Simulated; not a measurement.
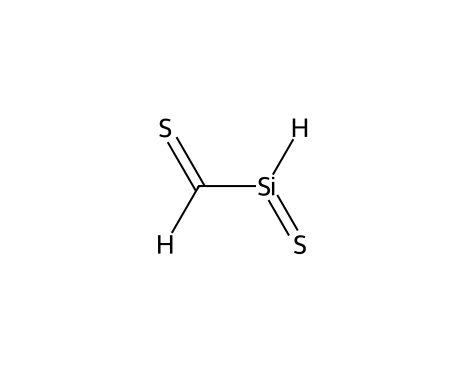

The picture comes from a calculation with the program.

2D structure.

**Give its SMILES.**

S=C[SiH]=S

**What is the molecular formula?**

CH2S2Si.

**An optimisation with PBE0-D4/def2-TZVP gave a structure of which point group?**

Cs. Other conformers may differ.

Time and hardware: the PBE0-D4/def2-TZVP relaxation behind this (6 atoms in its input) took 50 s of wall time on 2 threads of Arm Neoverse N1. The host was shared with other jobs. The program was a development build.
